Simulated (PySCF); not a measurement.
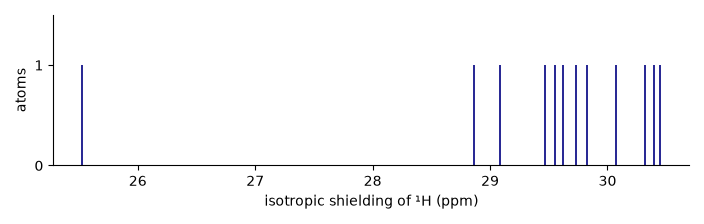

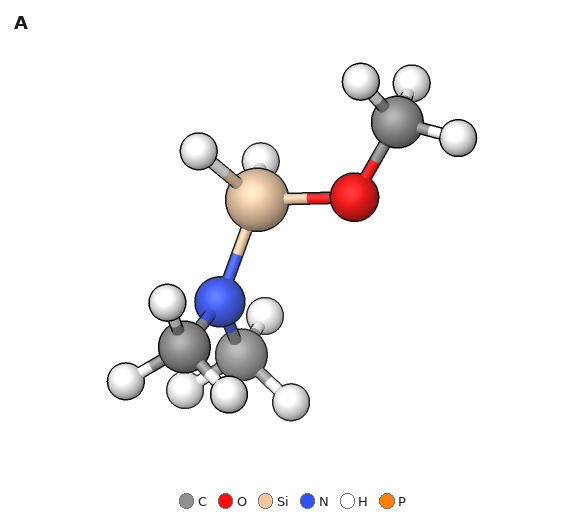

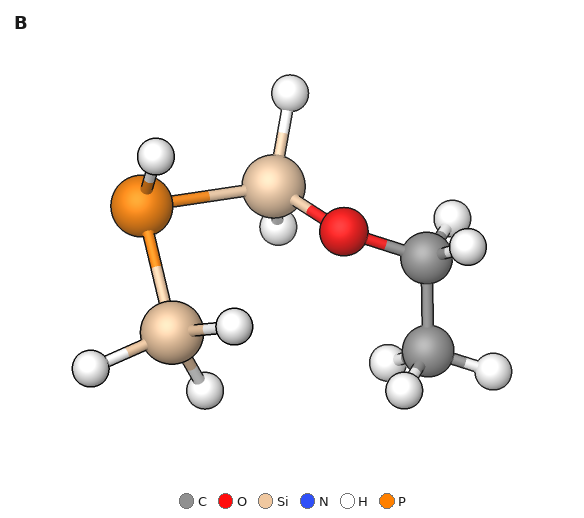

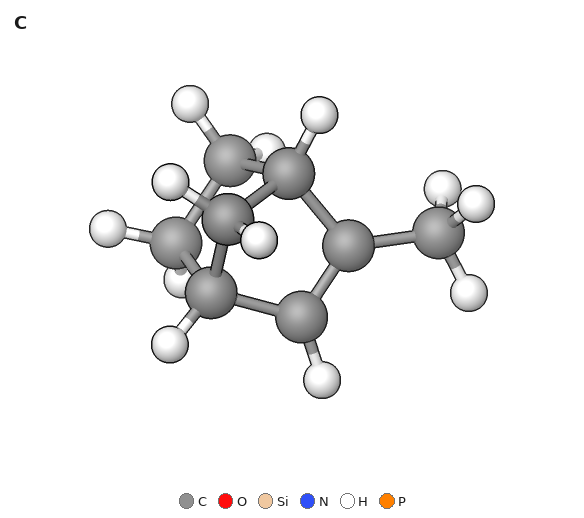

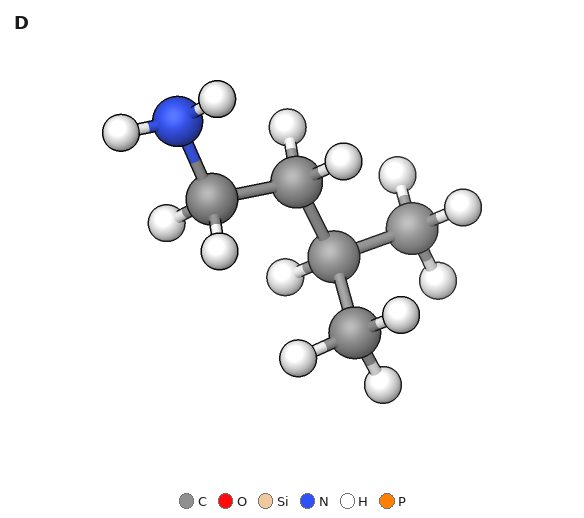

The sticks are computed shieldings of one of the molecules, for one fixed geometry (PBE0-D3(BJ)/def2-SVP) with near-equal lines merged to their mean. Low shielding means a high chemical shift. Method: GIAO CAM-B3LYP/pcSseg-1 NMR shielding, non-relativistic, gas phase (PySCF 2.14.0).

Question: Match the spectrum to a structure.

Answer: C, `CC1=C[C@@H]2CC[C@H]1C2`. Its 12 H atoms give lines at 25.53, 28.86, 29.09, 29.46, 29.55, 29.62, 29.73, 29.83, 30.08, 30.32, 30.39, 30.45 ppm.

Run times: 4 timed runs behind this (CAM-B3LYP/pcSseg-1 NMR shielding; inputs of 17 to 20 atoms) took 23 to 55 s of wall time each, on one thread (processor not recorded).
